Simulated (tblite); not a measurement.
## Geometry relaxation of C₅H₁₃NOSi (part 1 of 2)

The run: geometry relaxation of C₅H₁₃NOSi. Method and program: GFN2-xTB geometry optimisation, gas phase (tblite 0.8.0).

It belongs to a series of runs on one base structure; here: H on C replaced by CH2OCH3.

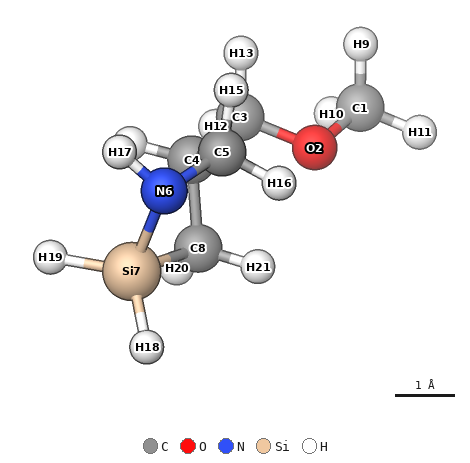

*The starting structure (ball-and-stick view, seen at a tilt; atoms are numbered from 1 in the order of the input).*

**Input**
```
{"job": {"kind": "relax", "xc": "GFN2-xTB", "basis": "xTB"}, "charge": 0, "multiplicity": 1}
C      3.095900    -0.463400    -0.086700
O      1.706700    -0.561400     0.121400
C      1.127800     0.615000    -0.307600
C     -0.355800     0.509100    -0.085500
C     -0.745200     0.294700     1.372800
N     -2.213800     0.341300     1.417400
Si    -2.690300    -0.435400    -0.130000
C     -0.927400    -0.781200    -0.676200
H      3.488600     0.403700     0.485000
H      3.274300    -0.249000    -1.171200
H      3.583000    -1.404800     0.208000
H      1.339000     0.740300    -1.390700
H      1.541400     1.487600     0.251900
H     -0.903600     1.354900    -0.496000
H     -0.301900     1.058000     2.060500
H     -0.375400    -0.708900     1.671300
H     -2.518900     1.329500     1.468900
H     -3.485300    -1.634900     0.048700
H     -3.303900     0.584700    -0.966100
H     -0.797500    -0.826600    -1.754000
H     -0.546400    -1.636300    -0.101400
```

The first line tells a small driver script what to run in tblite; the rest is the geometry in Å.

Launched with:
```bash
OMP_NUM_THREADS=1 python <driver script> task.json out
```

**The program's output**
```
step      E/eV     max force
  0    -708.52035    1.201
  1    -708.64115    0.837
  2    -708.72387    0.582
  3    -708.76911    0.457
  4    -708.81634    0.431
  5    -708.84995    0.433
  6    -708.88561    0.542
  7    -708.92394    0.562
  8    -708.96204    0.482
  9    -708.99526    0.387
 10    -709.02359    0.417
 11    -709.04770    0.356
 12    -709.06890    0.295
 13    -709.08306    0.207
 14    -709.09068    0.214
 15    -709.09713    0.210
 16    -709.10428    0.220
 17    -709.11065    0.205
 18    -709.11550    0.164
 19    -709.12001    0.173
 20    -709.12615    0.199
 21    -709.13472    0.240
 22    -709.14423    0.261
 23    -709.15226    0.217
 24    -709.15917    0.381
 25    -709.16353    0.653
 26    -709.17233    0.255
 27    -709.18042    0.173
 28    -709.18646    0.157
 29    -709.19114    0.298
 30    -709.19765    0.375
 31    -709.20907    0.361
 32    -709.21833    0.191
 33    -709.22245    0.503
 34    -709.22357    0.700
 35    -709.23305    0.199
 36    -709.23857    0.141
 37    -709.24640    0.361
 38    -709.25198    0.178
 39    -709.25774    0.182
 40    -709.26247    0.150
 41    -709.26505    0.114
 42    -709.26732    0.133
 43    -709.26901    0.092
 44    -709.27091    0.104
 45    -709.27297    0.083
 46    -709.27516    0.099
 47    -709.27698    0.095
 48    -709.27847    0.089
 49    -709.27984    0.082
 50    -709.28113    0.076
 51    -709.28230    0.081
 52    -709.28329    0.070
 53    -709.28405    0.068
 54    -709.28460    0.063
 55    -709.28501    0.055
 56    -709.28542    0.049
 57    -709.28589    0.047
 58    -709.28644    0.060
 59    -709.28706    0.060
 60    -709.28772    0.058
 61    -709.28841    0.065
 62    -709.28906    0.057
 63    -709.28962    0.051
 64    -709.29007    0.039
 65    -709.29042    0.041
 66    -709.29068    0.041
 67    -709.29092    0.038
 68    -709.29116    0.038
 69    -709.29141    0.035
 70    -709.29167    0.038
 71    -709.29192    0.037
 72    -709.29217    0.036
 73    -709.29242    0.041
 74    -709.29269    0.040
 75    -709.29294    0.032
 76    -709.29314    0.027
 77    -709.29327    0.030
 78    -709.29336    0.031
 79    -709.29347    0.029
 80    -709.29364    0.033
 81    -709.29385    0.043
 82    -709.29411    0.041
 83    -709.29438    0.034
 84    -709.29462    0.033
 85    -709.29482    0.028
 86    -709.29494    0.021
 87    -709.29500    0.021
 88    -709.29504    0.017
 89    -709.29508    0.016
 90    -709.29512    0.012
 91    -709.29515    0.010
 92    -709.29518    0.010
 93    -709.29520    0.009
```

**Trajectory as extended XYZ (Å, eV, eV/Å), 11 of the 94 frames kept, from step=0 to step=93**
```
21
Properties=species:S:1:pos:R:3:forces:R:3 step=0 energy=-708.52035
C     3.0959   -0.4634   -0.0867    0.1220   0.0560  -0.3230
O     1.7067   -0.5614    0.1214    1.0940  -0.4230   0.2590
C     1.1278    0.6150   -0.3076   -0.2900   0.6950  -0.2600
C    -0.3558    0.5091   -0.0855    0.2100  -0.9890   0.2430
C    -0.7452    0.2947    1.3728    0.1500   0.9190   0.7580
N    -2.2138    0.3413    1.4174   -0.0880   0.0350  -0.8180
Si   -2.6903   -0.4354   -0.1300   -0.5280   0.1470   1.0280
C    -0.9274   -0.7812   -0.6762   -0.5550   0.3950  -0.1880
H     3.4886    0.4037    0.4850    0.0880  -0.4560  -0.0990
H     3.2743   -0.2490   -1.1712    0.1480  -0.2670   0.5480
H     3.5830   -1.4048    0.2080   -0.2530   0.4260  -0.0690
H     1.3390    0.7403   -1.3907   -0.0190   0.2500   0.1580
H     1.5414    1.4876    0.2519   -0.0460  -0.1930  -0.2630
H    -0.9036    1.3549   -0.4960    0.3300   0.3190   0.0100
H    -0.3019    1.0580    2.0605   -0.3520  -0.4890  -0.3860
H    -0.3754   -0.7089    1.6713   -0.3300   0.6910   0.1080
H    -2.5189    1.3295    1.4689    0.2050  -0.9060   0.1500
H    -3.4853   -1.6349    0.0487   -0.1250  -0.0500   0.1590
H    -3.3039    0.5847   -0.9661   -0.2210   0.0210  -0.2550
H    -0.7975   -0.8266   -1.7540    0.2900  -0.3870   0.1210
H    -0.5464   -1.6363   -0.1014    0.1700   0.2050  -0.8820
21
Properties=species:S:1:pos:R:3:forces:R:3 step=9 energy=-708.99526
C     3.2031   -0.4727   -0.0940    0.0580  -0.0080  -0.0140
O     1.8210   -0.5567    0.1176    0.0990   0.0870  -0.0120
C     1.1539    0.6018   -0.3138    0.0730  -0.0580   0.0750
C    -0.3394    0.4795   -0.0820    0.0580  -0.0210   0.1250
C    -0.7794    0.3491    1.3903   -0.1400   0.0390  -0.1520
N    -2.2503    0.3147    1.3827    0.1740   0.0200  -0.2960
Si   -2.7767   -0.4518   -0.1090   -0.0510   0.1040   0.1840
C    -0.9980   -0.7375   -0.7420   -0.1050   0.0580   0.0690
H     3.6500    0.3537    0.4890   -0.0750  -0.1870  -0.1250
H     3.4168   -0.3075   -1.1633    0.0780  -0.0410   0.1630
H     3.6243   -1.4263    0.2283    0.0220   0.1210  -0.0410
H     1.3349    0.7809   -1.3889    0.0590  -0.1160   0.0220
H     1.5298    1.4879    0.2252    0.0920  -0.0220   0.0640
H    -0.7489    1.4297   -0.4716   -0.1520  -0.3300   0.0480
H    -0.4011    1.1574    2.0271   -0.1130  -0.0720  -0.1590
H    -0.4207   -0.6074    1.8029   -0.0190   0.2820  -0.1650
H    -2.6263    1.2269    1.6212   -0.0510  -0.3460  -0.0280
H    -3.5779   -1.6576    0.1776    0.1970   0.2740  -0.0230
H    -3.4395    0.5151   -1.0178   -0.0120  -0.2450   0.1300
H    -0.8296   -0.8195   -1.8158   -0.1500   0.3550   0.0370
H    -0.5549   -1.6428   -0.3232   -0.0400   0.1050   0.1000
21
Properties=species:S:1:pos:R:3:forces:R:3 step=19 energy=-709.12001
C     3.2690   -0.4988   -0.0893   -0.1090  -0.0290   0.0330
O     1.8847   -0.5776    0.1327   -0.1370  -0.0190   0.0050
C     1.1898    0.5733   -0.2950    0.0080   0.0070  -0.0040
C    -0.3239    0.4854   -0.0787    0.0160  -0.0360  -0.1050
C    -0.7962    0.4143    1.3756    0.0070   0.0030  -0.1190
N    -2.2495    0.3055    1.3296   -0.0330   0.0410   0.0400
Si   -2.8098   -0.4529   -0.1143    0.0460  -0.0050  -0.0190
C    -1.0286   -0.6900   -0.7569   -0.0320  -0.0030  -0.0580
H     3.7237    0.3189    0.4849   -0.0270   0.0160   0.0000
H     3.5065   -0.3528   -1.1513   -0.0660   0.0220  -0.0070
H     3.6868   -1.4476    0.2397    0.0110  -0.0150   0.0310
H     1.3823    0.7387   -1.3688   -0.0140  -0.0350  -0.0140
H     1.5754    1.4561    0.2415    0.0120   0.0270   0.0490
H    -0.7500    1.4047   -0.5081    0.1630   0.0170   0.0560
H    -0.4732    1.2778    1.9619   -0.0460  -0.0360  -0.0300
H    -0.3956   -0.4998    1.8297    0.0520   0.1230   0.0380
H    -2.7424    1.0684    1.7586    0.0070  -0.0210   0.1160
H    -3.5701   -1.6508    0.2484    0.0700   0.0040  -0.0670
H    -3.5775    0.4085   -1.0400    0.0640  -0.0920   0.1150
H    -0.9245   -0.6365   -1.8380    0.0130  -0.0350  -0.0230
H    -0.5859   -1.6278   -0.4216   -0.0060   0.0660  -0.0370
21
Properties=species:S:1:pos:R:3:forces:R:3 step=28 energy=-709.18646
C     3.2227   -0.5408   -0.0584   -0.0330  -0.0330   0.0440
O     1.8448   -0.6365    0.1785   -0.0960   0.0330  -0.0770
C     1.2020    0.5296   -0.2785   -0.0170   0.1050  -0.0350
C    -0.3123    0.5231   -0.1142   -0.0320  -0.0230  -0.0590
C    -0.7830    0.5037    1.3412   -0.0310   0.0060  -0.0410
N    -2.2239    0.3292    1.3046   -0.0730   0.0330  -0.0260
Si   -2.7940   -0.4713   -0.0990   -0.0510  -0.0070  -0.0390
C    -1.0384   -0.6255   -0.8100   -0.0520  -0.0560   0.0180
H     3.6493    0.3028    0.4992    0.0770   0.0070   0.0000
H     3.4228   -0.3871   -1.1281    0.0560  -0.0500   0.0360
H     3.6829   -1.4661    0.2750   -0.0150  -0.0700   0.0150
H     1.4362    0.6790   -1.3454    0.0030  -0.0310  -0.0490
H     1.6084    1.3968    0.2660    0.0400   0.0990   0.0410
H    -0.6600    1.4612   -0.5657   -0.0230   0.0120   0.0480
H    -0.5207    1.4268    1.8654    0.0460  -0.0260  -0.0250
H    -0.3088   -0.3447    1.8513    0.0020   0.0720   0.0410
H    -2.7552    0.8681    1.9678    0.0630  -0.1400  -0.0310
H    -3.4639   -1.7364    0.2053    0.0400  -0.0480   0.0370
H    -3.6545    0.3189   -0.9908   -0.0150   0.0790   0.0460
H    -0.9772   -0.5397   -1.8936    0.0290   0.0240   0.0450
H    -0.5860   -1.5741   -0.5298    0.0840   0.0140   0.0110
21
Properties=species:S:1:pos:R:3:forces:R:3 step=37 energy=-709.24640
C     3.1806   -0.6034   -0.0158   -0.0220  -0.0200   0.0240
O     1.7953   -0.6435    0.1913   -0.0630   0.0120  -0.0530
C     1.2050    0.5404   -0.2922   -0.0290   0.0850  -0.0270
C    -0.3120    0.5772   -0.1527   -0.0580  -0.0380  -0.0590
C    -0.7898    0.5993    1.2975    0.0440   0.0600   0.0300
N    -2.2205    0.3925    1.2443   -0.1400   0.0560   0.3280
Si   -2.7790   -0.5108   -0.0997    0.0290  -0.0100   0.0130
C    -1.0366   -0.5678   -0.8546   -0.0490  -0.0670  -0.0480
H     3.6264    0.2395    0.5246    0.0840   0.0260   0.0640
H     3.4147   -0.4834   -1.0810    0.0250  -0.0490  -0.0420
H     3.6033   -1.5349    0.3468   -0.0320  -0.0850   0.0490
H     1.4675    0.6611   -1.3559   -0.0140   0.0280  -0.0330
H     1.6265    1.3968    0.2569    0.0580   0.1070  -0.0040
H    -0.6362    1.5239   -0.6020   -0.0170  -0.0460  -0.0500
H    -0.5670    1.5754    1.7391   -0.0160   0.0470   0.1140
H    -0.2730   -0.1653    1.8927   -0.0280  -0.0610  -0.0880
H    -2.6989    0.5132    2.1273    0.1120  -0.0500  -0.2150
H    -3.3265   -1.8404    0.2024    0.0210   0.0400  -0.0260
H    -3.7377    0.2945   -0.8731    0.0280  -0.0630   0.0310
H    -1.0179   -0.4417   -1.9352    0.0730  -0.0040   0.0070
H    -0.5332   -1.5056   -0.6202   -0.0060   0.0300  -0.0180
21
Properties=species:S:1:pos:R:3:forces:R:3 step=46 energy=-709.27516
C     3.1428   -0.6267    0.0049    0.0120  -0.0300   0.0000
O     1.7528   -0.5963    0.1703    0.0010  -0.0090   0.0400
C     1.1979    0.5995   -0.3224   -0.0590   0.0050  -0.0040
C    -0.3189    0.6121   -0.1703   -0.0920  -0.0030  -0.0360
C    -0.7825    0.6216    1.2869    0.0020  -0.0300  -0.0010
N    -2.2177    0.4133    1.2589    0.0120  -0.0410  -0.0260
Si   -2.7489   -0.5156   -0.0850   -0.0220  -0.0050  -0.0430
C    -1.0127   -0.5641   -0.8546   -0.0660  -0.0240  -0.0120
H     3.6235    0.1947    0.5519    0.0290  -0.0030   0.0100
H     3.4169   -0.5465   -1.0546    0.0160   0.0140  -0.0290
H     3.4954   -1.5789    0.3923   -0.0150  -0.0400   0.0510
H     1.4489    0.7053   -1.3907    0.0330   0.0370  -0.0010
H     1.6289    1.4586    0.2190    0.0260   0.0150  -0.0330
H    -0.6784    1.5330   -0.6392   -0.0170   0.0700   0.0080
H    -0.5571    1.5819    1.7650    0.0240  -0.0330   0.0070
H    -0.2669   -0.1761    1.8332    0.0690   0.0030   0.0470
H    -2.6597    0.4252    2.1638    0.0400   0.0200  -0.0400
H    -3.2693   -1.8611    0.1801    0.0030   0.0020   0.0290
H    -3.7275    0.2892   -0.8274    0.0100  -0.0460  -0.0170
H    -0.9783   -0.4594   -1.9373   -0.0140   0.0220   0.0190
H    -0.4982   -1.4925   -0.6041    0.0100   0.0740   0.0300
```

Run time: the GFN2-xTB geometry optimisation behind this (21 atoms in its input) needed 1.3 s of wall time on one thread of Arm Neoverse N1, with a peak memory of 0.18 GiB. The host was shared with other jobs.
